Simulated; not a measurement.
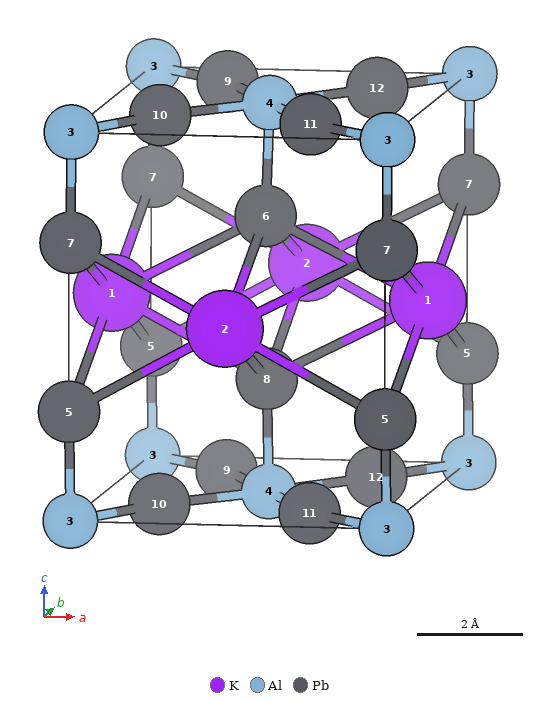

*The structure as given in the input (ball-and-stick view of the cell of the calculation, seen slightly off an axis; atoms are numbered from 1 in the order of the input).*

## Single-point calculation, with input and output: KAlPb$_{4}$

The run: single-point calculation of KAlPb$_{4}$ (P1, 12 atoms in the cell). Method and program: DFT with r2SCAN, PAW plane waves, no spin polarisation.

The structure is a cell in which some sites were substituted by a generator. Figures and captions count atoms from 1; the log counts them from 0 in places.

## What the program printed
```
Engine: dft, aarch64-unknown-linux-gnu
Pseudopotentials: kind: paw
Pseudopotential: K, paw, valence charge 9, recommended cutoff 500 eV (meta_gga), K.paw
Pseudopotential: Al, paw, valence charge 3, recommended cutoff 500 eV (meta_gga), Al.paw
Pseudopotential: Pb, paw, valence charge 14, recommended cutoff 500 eV (meta_gga), Pb.paw
Functional definition: r2SCAN
  parameter k0 = 0.174
  parameter k1 = 0.065
  parameter a1 = 4.9479
  exchange = r2scan_x(k0 = k0, k1 = k1, a1 = a1)
  correlation = r2scan_c
Crystal: 12 atoms, lattice volume = 298.207 Å³
Basis set: ecut = 500 eV, 7585 PW (Γ), exchange–correlation on 192×192×240 points (64 copies of the dense FFT grid, shifted against one another)
Bands: 82, of which v1, the nominal top of the filled ones, is band 68 counted from 1 (67 counted from 0)
Symmetry: 1 space group operations
Space group: P1 (ITA 1), of the structure as read, at distance tolerance 6.7e-5 Å
k-points: 14 of 27 (time reversal used)
Non-local potential: K, projectors of the file, l = 0: 3, l = 1: 2, l = 2: 2
Non-local potential: Al, projectors of the file, l = 0: 2, l = 1: 2, l = 2: 1
Non-local potential: Pb, projectors of the file, l = 0: 2, l = 1: 2, l = 2: 2, l = 3: 2
PAW form: soft (Blöchl's): semilocal exchange-correlation on the pseudo side does not see the compensation charge
PAW frozen core: K, regenerated for the run's functional (the file was generated under x = pbe(κ = 0.804, μ = 0.2195149727645171), c = pbe(β = 0.06672455060314922))
PAW frozen core: Al, regenerated for the run's functional (the file was generated under x = pbe(κ = 0.804, μ = 0.2195149727645171), c = pbe(β = 0.06672455060314922))
PAW frozen core: Pb, regenerated for the run's functional (the file was generated under x = pbe(κ = 0.804, μ = 0.2195149727645171), c = pbe(β = 0.06672455060314922))
PAW one-centre angular grid: K, 302 points (default); XC on 160 Gauss nodes
PAW one-centre angular grid: Al, 302 points (default); XC on 160 Gauss nodes
PAW one-centre angular grid: Pb, 590 points (default); XC on 160 Gauss nodes
Initial density: read from a saved state, or passed on in memory by an earlier SCF of this step, an earlier step, the calling program or the single point that the run made first
Initial wavefunctions: pseudopotential atomic-orbital guess
Functional: x = r2scan, c = r2scan; τ floored in thin density (d = 2e-4 eV/Å³)
iter 1 solved again at ethr=2.97e-7 eV; its pass at ethr=3.10e-3 eV (dr2=4.04e-4 eV) is discarded
SCF iter   1: F=-99510.100196 eV  HF=-99510.081704 eV  |F-HF|=1.85e-2  |Δ(HF+E_count)|=         —  Δρ=5.42e-4  dr2=4.63e-4  dr2_τ=1.38e-3  ethr=2.97e-7  ⟨swp⟩=6.0  Hψ=11420  notcnv=0
preconditioner: auto → Kerker (q_TF=auto, 2.394 Å⁻¹)  [metal: Δε(μ)=0.043 eV  Ē_g=16.968 eV  σ=0.037 eV  W_gap=0.27  n_scr=74 (ndim 8)  ℏωp=24.7 eV  f_vac=0.003  D(μ)=6.78/eV (n_scr^D=40)]
SCF iter   2: F=-99510.100905 eV  HF=-99510.100548 eV  |F-HF|=3.57e-4  |Δ(HF+E_count)|=   1.88e-2  Δρ=3.00e-4  dr2=1.92e-4  dr2_τ=4.62e-5  ethr=2.97e-7  ⟨swp⟩=3.0  Hψ=2468  notcnv=0
SCF iter   3: F=-99510.100999 eV  HF=-99510.100976 eV  |F-HF|=2.30e-5  |Δ(HF+E_count)|=   4.28e-4  Δρ=5.35e-5  dr2=2.03e-5  dr2_τ=1.11e-6  ethr=1.41e-7  ⟨swp⟩=2.8  Hψ=2338  notcnv=0
SCF iter   4: F=-99510.100919 eV  HF=-99510.100918 eV  |F-HF|=1.38e-6  |Δ(HF+E_count)|=   5.78e-5  Δρ=2.08e-5  dr2=2.18e-6  dr2_τ=1.65e-7  ethr=1.49e-8  ⟨swp⟩=3.7  Hψ=2413  notcnv=0
SCF iter   5: F=-99510.100920 eV  HF=-99510.100920 eV  |F-HF|=3.96e-8  |Δ(HF+E_count)|=   2.02e-6  Δρ=6.74e-6  dr2=2.77e-7  dr2_τ=4.50e-9  ethr=1.61e-9  ⟨swp⟩=2.4  Hψ=1625  notcnv=0
SCF iter   6: F=-99510.100920 eV  HF=-99510.100920 eV  |F-HF|=2.65e-9  |Δ(HF+E_count)|=   1.17e-7  Δρ=2.02e-6  dr2=2.27e-8  dr2_τ=6.05e-10  ethr=7.35e-11  ⟨swp⟩=19.6  Hψ=10222  notcnv=0
SCF 1 converged in 6 iterations: F = -99510.100920 eV  dr2 = 2.27e-8
  greatest PAW one-centre occupation: 0.990 electrons in one spin orbital (limit 2), on the K atom at site 1 (counted from 0), in its partial waves of l = 0
```

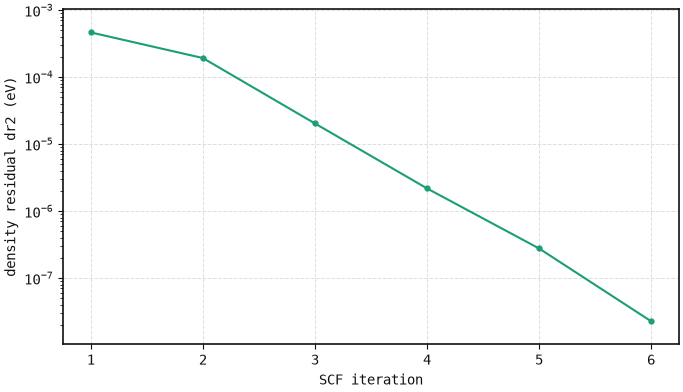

*Convergence of the self-consistent field: density residual dr2 against the SCF iteration.*

The residual falls at every step.

```
SCF converged after 6 iterations
Free energy (F): -99510.100920 eV
Harris-Foulkes:  -99510.100920 eV  (|F-HF|=2.65e-9)
Internal energy: -99510.071120 eV  (E = F + TS)
E sigma→0 (E₀):  -99510.086020 eV
Entropy (-TS):   -0.029800 eV (-2.483 meV/atom)
Fermi energy:    11.463518 eV
--- Per-component energies (eV) ---
  E_band       = -450.834143
  E_kinetic    = 2966.525048
  E_local      = -10820.527973  (includes V_loc(G=0)·N_el)
  E_nonlocal   = 2857.125422
  E_hartree    = 4453.700585
  E_xc         = -2039.343738
  E_vxc        = -1642.913305  (∫ρ·V_xc dr)
  E_paw        = -86008.724689  (= ΣΔE_a)
  E_vpaw       = -2831.723177  (= ΣTr[D̂ρ^β])
  E_aug_tail   = 0.000145  (compensation charges beyond the density's cutoff)
  E_vtau       = 113.280876  (kinetic-family band-sum trace: ∫τ·v_τ [+ j·A + Jᵃ·Aᵃ] dr)
  E_ewald      = -10926.037354
  E_core_change = 7.211433  (= ΣΔE_core)
  E_smearing   = -0.029800  (= −TS)
  E_closure    = -0.000000  (closes the sum)
  Σ components = -99510.100920   (vs F -99510.100920, Δ=0.00e0)
--- Forces (eV/Å), atoms counted from 1 ---
  atom   1  K     -0.22315617    -0.01598387    -0.01107082
  atom   2  K      0.13851591     0.17749569    -0.06880008
  atom   3  Al    -0.45484343    -0.29266596    -1.38212317
  atom   4  Al     0.16997866    -0.53997063    -0.82683788
  atom   5  Pb    -0.20718355     0.13575381    10.62660485
  atom   6  Pb     0.02352872     0.03460633    -7.61711339
  atom   7  Pb    -0.18484478     0.02403439    -8.96201059
  atom   8  Pb    -0.07534224    -0.09702747     8.57047065
  atom   9  Pb     1.41546895     1.82634596    -0.04546142
  atom  10  Pb    -1.64510700     2.05327623    -0.13036219
  atom  11  Pb    -1.18159710    -2.02948131    -0.17502271
  atom  12  Pb     2.22458774    -1.27638187     0.02175467
  max |Σ_I F_I| component: 2.79e-5 eV/Å
--- Stress (GPa, compression-positive) ---
       41.026652       0.764514       0.383468
        0.764514      42.626050       0.156092
        0.383469       0.156092      46.819466
  P = ⅓ Tr σ = 43.4907 GPa (434.907 kbar)
--- Band table (eV; the first three rows and the last of 14) ---
  k-point 0: bands = ["-20.9309", "-20.9240", "-8.3517", "-7.8951", "-7.8076", "-7.6167", "-7.5344", "-7.4611", "-7.4283", "-7.3828", "-7.2704", "-7.1492", "-7.1260", "-7.1021", "-7.0034", "-6.9708", "-6.9411", "-6.8803", "-6.8433", "-6.8127", "-6.7840", "-6.7646", "-6.7498", "-6.7267", "-6.6641", "-6.6524", "-6.6245", "-6.5991", "-6.5558", "-6.5411", "-6.4485", "-6.4295", "-6.4221", "-6.4069", "-6.3647", "-6.3442", "-6.3163", "-6.3099", "-6.2837", "-6.2793", "-6.2471", "-6.2167", "-3.7715", "-3.7347", "-3.7206", "-3.7049", "-3.6749", "-3.6569", "-2.8674", "-0.7629", "0.8075", "1.1186", "1.3368", "2.1441", "3.0200", "3.3624", "5.0832", "5.7521", "6.2832", "7.5717", "8.0171", "8.0791", "8.7630", "10.6315", "10.7976", "10.9330", "11.1160", "11.1569", "11.5027", "12.8484", "13.1115", "13.3084", "13.4323", "13.7707", "14.3701", "14.4559", "14.8916", "15.0658", "15.4584", "15.5166", "15.5531", "15.7185"]
  k-point 1: bands = ["-20.9309", "-20.9240", "-8.3308", "-7.8895", "-7.8041", "-7.6167", "-7.5652", "-7.4748", "-7.4278", "-7.3969", "-7.2460", "-7.1469", "-7.1087", "-7.0722", "-7.0019", "-6.9801", "-6.9419", "-6.8759", "-6.8421", "-6.8199", "-6.7784", "-6.7738", "-6.7403", "-6.7309", "-6.6531", "-6.6449", "-6.6181", "-6.6049", "-6.5712", "-6.5517", "-6.4448", "-6.4298", "-6.3891", "-6.3838", "-6.3720", "-6.3641", "-6.3423", "-6.3260", "-6.3096", "-6.2819", "-6.2416", "-6.2240", "-3.8087", "-3.7325", "-3.7194", "-3.7060", "-3.6720", "-3.6558", "-2.7914", "-0.7130", "0.4194", "1.1078", "1.4179", "1.6464", "3.3648", "3.9569", "6.0898", "6.2780", "6.6823", "7.0281", "7.5889", "7.6981", "7.9041", "8.6922", "10.6190", "10.6765", "11.3710", "11.7994", "11.9460", "12.9153", "13.2519", "13.3340", "13.8403", "13.9984", "14.1828", "14.3533", "14.4768", "14.7703", "15.4893", "15.7510", "16.4059", "17.0144"]
  k-point 2: bands = ["-20.9309", "-20.9240", "-8.3513", "-7.8966", "-7.8072", "-7.6169", "-7.5336", "-7.4623", "-7.4268", "-7.3828", "-7.2696", "-7.1504", "-7.1292", "-7.0981", "-7.0035", "-6.9739", "-6.9405", "-6.8768", "-6.8442", "-6.8110", "-6.7835", "-6.7658", "-6.7484", "-6.7279", "-6.6636", "-6.6545", "-6.6229", "-6.5986", "-6.5636", "-6.5400", "-6.4477", "-6.4281", "-6.4178", "-6.4066", "-6.3649", "-6.3455", "-6.3183", "-6.3098", "-6.2841", "-6.2784", "-6.2469", "-6.2167", "-3.7729", "-3.7347", "-3.7206", "-3.7050", "-3.6746", "-3.6568", "-2.8653", "-0.7647", "0.8035", "1.1251", "1.3450", "2.1203", "3.0366", "3.3666", "5.0768", "5.7453", "6.2798", "7.5698", "8.0210", "8.0871", "8.7525", "10.6346", "10.8720", "10.9108", "11.1106", "11.1679", "11.5369", "12.8014", "13.0277", "13.3332", "13.3893", "13.7968", "14.3088", "14.4762", "14.8241", "15.0857", "15.4544", "15.5439", "15.5983", "15.7144"]
  k-point 13: bands = ["-20.9297", "-20.9251", "-8.2371", "-7.9575", "-7.7639", "-7.5323", "-7.5182", "-7.4936", "-7.4388", "-7.3496", "-7.3133", "-7.1927", "-7.1516", "-7.0473", "-6.9620", "-6.9473", "-6.9065", "-6.9010", "-6.8650", "-6.8337", "-6.8245", "-6.7953", "-6.7845", "-6.7365", "-6.6934", "-6.6487", "-6.6070", "-6.5847", "-6.5541", "-6.5127", "-6.4595", "-6.4516", "-6.4427", "-6.4159", "-6.3609", "-6.3371", "-6.3256", "-6.3160", "-6.2923", "-6.2780", "-6.2569", "-6.2303", "-3.7577", "-3.7556", "-3.7289", "-3.7185", "-3.6879", "-3.6509", "-2.4986", "-1.4431", "0.6869", "1.0970", "1.7758", "1.8509", "2.6198", "3.3254", "5.2235", "5.8281", "7.4234", "7.8381", "8.6264", "8.9120", "9.2337", "9.8918", "10.4623", "10.7542", "11.0911", "11.2834", "11.4124", "12.0867", "12.3145", "12.8277", "12.9949", "14.0245", "14.1473", "14.3378", "14.7809", "15.1171", "15.3852", "16.0083", "16.1654", "16.3597"]
--- Löwdin populations: 12 sites ---
  site symbol       q [e]
     0      K      8.2484
     1      K      8.2496
     2     Al      2.6861
     3     Al      2.6991
     4     Pb     14.2697
     5     Pb     14.3115
     6     Pb     14.2906
     7     Pb     14.3046
     8     Pb     13.9609
     9     Pb     13.9577
    10     Pb     13.9641
    11     Pb     13.9601
  spilling = 0.008071 (of n_electrons = 136.000000)
--- Bader charges: 12 sites ---
  site symbol  charge [e]  shift [e]
     0      K      0.7046     0.0000
     1      K      0.7037     0.0000
     2     Al      2.1580     0.0026
     3     Al      2.1558     0.0023
     4     Pb     -0.7127     0.0009
     5     Pb     -0.7052     0.0004
     6     Pb     -0.7105     0.0006
     7     Pb     -0.7147     0.0005
     8     Pb     -0.7154     0.0006
     9     Pb     -0.7334     0.0007
    10     Pb     -0.6959     0.0005
    11     Pb     -0.7344     0.0007
  estimated error of the sums over rays = 6.7e-4 e
```

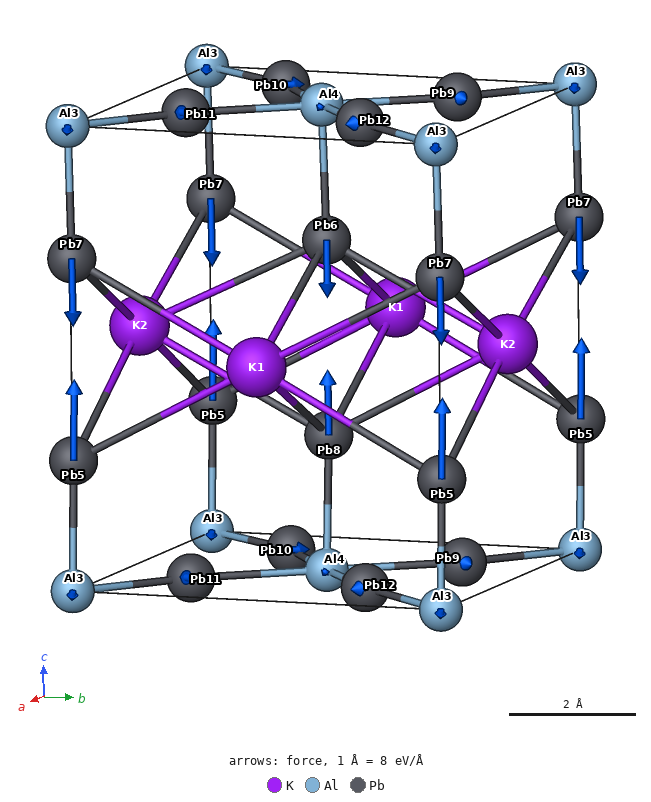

*Forces on the atoms as blue arrows (ball-and-stick view of the cell of the calculation, seen slightly off an axis; atoms are numbered from 1 in the order of the input); the smallest are left out.*

The largest act on Pb5 (10.63 eV/Å); Pb7 (8.96 eV/Å); Pb8 (8.57 eV/Å); Pb6 (7.62 eV/Å). The geometry is not a stationary point of this energy.

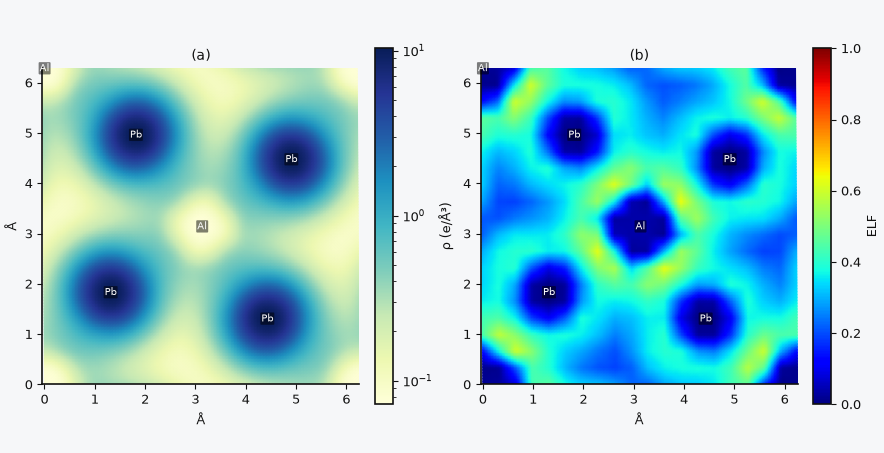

*(a) valence pseudo-density; (b) electron localisation function on the plane of lattice vectors 1 and 2 of the input at fractional height 0.001 along vector 3, interpolated from points about 0.3 Å apart.*

The plane passes within 0.2 Å of Al and Pb sites. The density in this plane falls to 0.077 e/Å³ at its lowest. The fields are smooth PAW fields, not the true ones close to the nuclei.

This output came from the following input.

## The input
```yaml
crystal:
  lattice:
    - [6.256113, -0.020451, 0.094545]
    - [-0.020451, 6.287104, 0.032318]
    - [0.115431, 0.039457, 7.583667]
  atoms:
    - { symbol: K, position: [0.004922, 0.504781, 0.502203] }
    - { symbol: K, position: [0.494999, 0.994638, 0.505907] }
    - { symbol: Al, position: [0.006824, 0.999649, 0.001148] }
    - { symbol: Al, position: [0.504325, 0.499738, 0.001826] }
    - { symbol: Pb, position: [0.000633, 0.003438, 0.281115] }
    - { symbol: Pb, position: [0.490799, 0.504142, 0.709453] }
    - { symbol: Pb, position: [0.003572, 0.005653, 0.715557] }
    - { symbol: Pb, position: [0.495662, 0.505999, 0.290631] }
    - { symbol: Pb, position: [0.295627, 0.78939, 0.003032] }
    - { symbol: Pb, position: [0.212053, 0.291631, 0.999173] }
    - { symbol: Pb, position: [0.709338, 0.208162, 0.999512] }
    - { symbol: Pb, position: [0.78886, 0.71199, 0.008978] }
kpoints:
  mp_grid: { grid: [3, 3, 3], shift: [0.0, 0.5, 0.5] }
magnetization:
  spin_polarized: false
scf:
  occupations: { method: fermi_dirac, width: 0.0373 }
  lower_state_search: "off"
  max_iter: 200
hamiltonian:
  pseudopotentials: { kind: paw }
  xc: r2scan
basis:
  ecutwfc: 500
  fft_grid_basis: typed
output:
  forces: true
  stress: true
  eigenvalues: true
  bader: true
  populations: true
  elf: true
  write_potential: true
  volumetric_format: npy
  dos:
    e_range: [-12, 8]
    de: 0.05
    projected: { site_lists: { Al: [Al], K: [K], Pb: [Pb] } }
checkpoint:
  read: saved_state
```

## Key numbers

| quantity | value |
| --- | --- |
| outcome | converged |
| space group (tolerance 0.01 Å) | P1 (1) |
| electrons treated | 136 |
| free energy | −99510.1009 eV |
| Fermi energy | 11.464 eV |
| pressure | 43.49 GPa |
| largest force (length of the vector) | 10.629 eV/Å |
| hardware | 2 threads of an Arm (aarch64) CPU, shared host |
| wall time | 3.9 min (CPU time 7.9 min) |
| peak memory | 1.2 GiB |

## Notes

Spin–orbit coupling is left out, which matters for Pb. The cell is under a pressure of 43 GPa at this level, so it is not at its equilibrium volume.
